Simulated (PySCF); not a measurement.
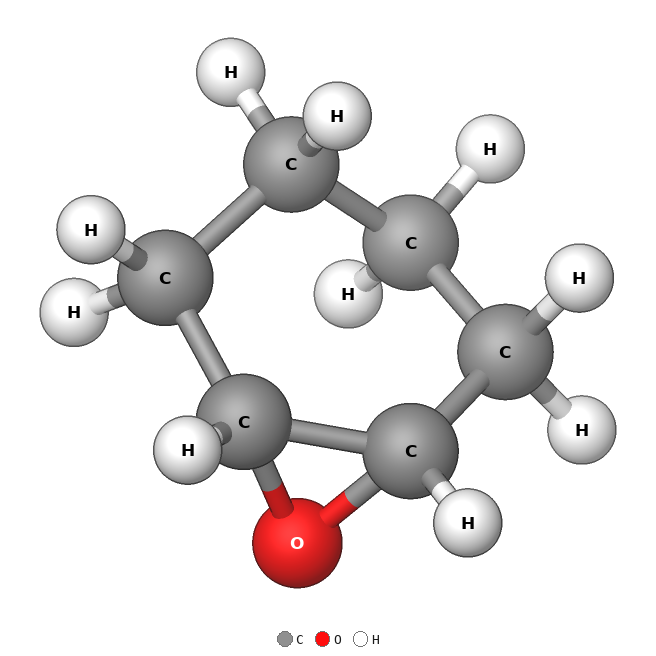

Geometry: a frame of a GFN2-xTB molecular-dynamics simulation, not a minimum. Level of theory: PBE0/pcSseg-1, gas phase (PySCF 2.14.0).

Q: Give the dipole moment at this level.

A: 2.02 D.

Q: Give the HOMO–LUMO gap at this level.

A: 8.77 eV.

Q: What is the HOMO energy (Kohn–Sham orbital)?

A: −7.47 eV.

Timing: the PBE0/pcSseg-1 NMR shielding run behind this (17 atoms in its input) took 70 s (wall time) on one thread (processor not recorded).
